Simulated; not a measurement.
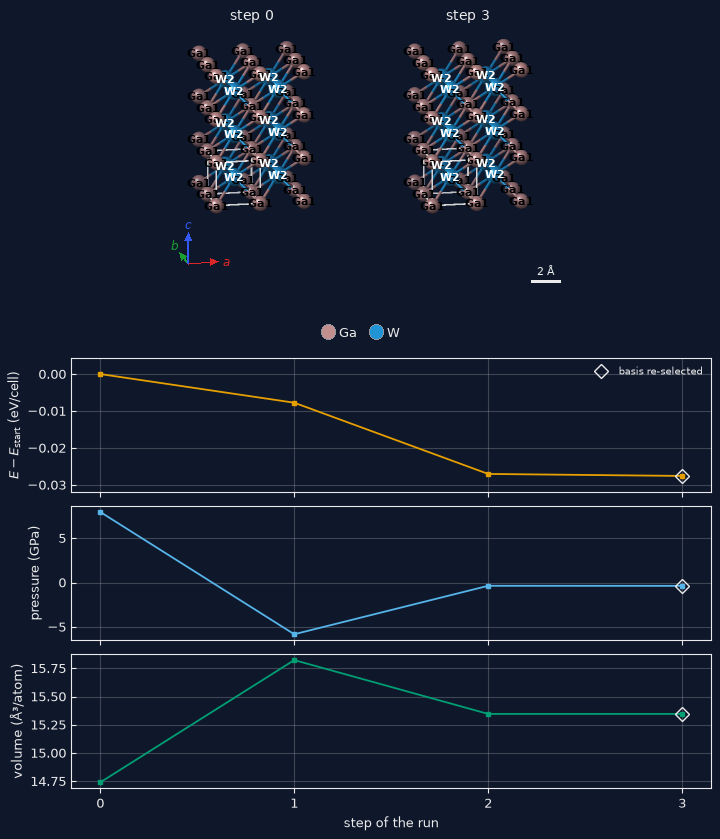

First and last geometry of a relaxation of a crystal of GaW (a generated structure, set up in Pm-3m) (coarse preliminary run), with the history of the run. Style: ball-and-stick. Shown: the cell of the calculation, repeated 2 × 2 × 3 with one cell outlined, slightly off an axis.

All numbers below come from an electronic-structure code, DFT PBE, scalar-relativistic, plane waves, PAW. Settings: plane-wave cutoff 420 eV; k-point mesh 6 × 6 × 6; occupations gaussian; smearing width 0.1 eV; no spin polarisation; cell and atoms relaxed; force threshold 0.04 eV/Å; at most 70 steps.

**Read the history and describe the run.**

It converged. The atoms keep their places relative to the cell (all moves are under 0.005 Å). The drawn cell changes as follows: a = b = c 3.089 → 3.131 Å (+1.4 %); the volume changes by +4.1 %. Among the contacts that change: W2–W2 3.089 → 3.131 Å, Ga1–W2 2.675 → 2.711 Å. The space group stays Pm-3m (No. 221). Over 2 accepted moves (3 points after the start) the energy falls by 27.6 meV per cell of the calculation. All forces vanish by symmetry, so only the cell relaxes. Pressure: 7.95 GPa at the start and −0.37 GPa at the end. The SCF was repeated once at an unchanged geometry on a basis and grid sized afresh for the cell, which shifted the energy by 0.5 meV per cell of the calculation at most.

```tsv
step	E − E(0), meV/atom	pressure, GPa	volume, Å³/atom	note
0	0.00	7.95	14.740	
1	-3.88	-5.83	15.823	
2	-13.52	-0.37	15.346	
3	-13.79	-0.37	15.346	same geometry, new basis
```

Timing: the PBE cell relaxation behind this (2 atoms in its input) took 2.1 s of wall time on one thread of AMD EPYC 9R45 (Zen 5), with a peak memory of 0.34 GiB. Command: `dft run input.yaml --threads 1 --pin off --max-ram 2560MiB --backend cpu --events-out ev --progress --plain --runs-dir out`. The host was shared, so the time is rough. The program was a development build.
